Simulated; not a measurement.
```sh
dft run in.yaml --threads 2 --pin off --events-out ev --progress --plain --max-ram 4352MiB
```

```yaml
crystal:
  periodic: [false, false, false]
  atoms:
    - {symbol: Li, position_ang: [-0.574924, -1.391698, -0.007984]}
    - {symbol: Al, position_ang: [-1.084768, 0.952508, -0.967395]}
    - {symbol: C, position_ang: [0.563769, 0.244684, 0.305531]}
    - {symbol: F, position_ang: [-1.802475, -0.735325, -0.990223]}
    - {symbol: H, position_ang: [0.395173, -0.026111, 1.367584]}
    - {symbol: H, position_ang: [1.352853, -0.434087, -0.077997]}
    - {symbol: H, position_ang: [1.076571, 1.207444, 0.372464]}
basis:
  gaussian: {orbitals: def2-TZVPP}
hamiltonian: {xc: pbe, dispersion: d4}
```

What structure does this define?

Formula CH₃AlFLi. The point group is Cs. Coordination: 1 Li bent; 1 Al bent; 1 C trigonal bipyramidal; 1 F bent.

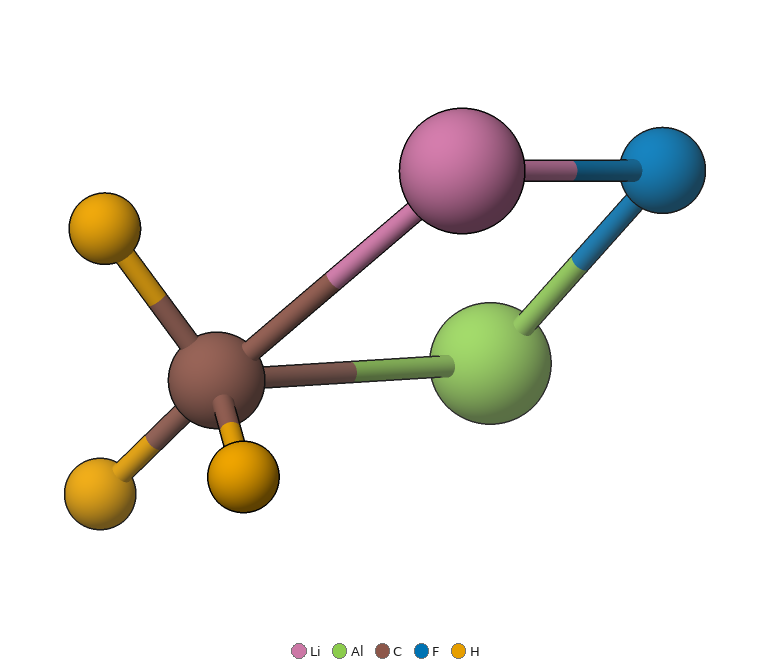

Timing: the PBE-D4/def2-TZVPP run behind this (7 atoms in its input) took 1.6 s (wall time) on 2 threads of Arm Neoverse V2. The host was shared, so the time is rough. The program was a development build.
